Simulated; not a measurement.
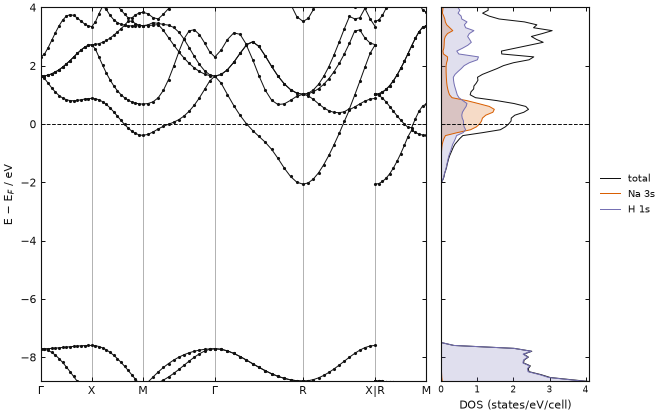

Write a caption that states what the plot shows.

Band structure and density of states of NaH6, space group Pm-3m (No. 221), 7 atoms in the cell. DFT PBE, scalar-relativistic, plane waves, PAW, no spin polarisation, 10×10×10 k mesh, 420 eV cutoff, Gaussian smearing of 0.1 eV. Energies are counted from the Fermi level. The partial curves are projected on Löwdin-orthogonalised atomic shells; they sum to less than the total at higher energies, where shells without a projector contribute.

A metal: 2 bands cross the Fermi level along this path. Bands cross the Fermi level on X–M, M–Γ, Γ–R, R–X and R–M, and not on Γ–X. At M the nearest levels lie 0.39 eV below and 0.68 eV above the Fermi level. The density of states at the Fermi level is about 1.8 per eV and cell (mean within 0.25 eV), or 0.26 per atom.

The structure is an invented one, so it need not be a known or stable phase.

The PBE single point behind this (7 atoms in its input) took 35 s of wall time on one thread of Arm Neoverse V2, with a peak memory of 0.34 GiB. The host was shared, so the time is rough. The program was a development build.
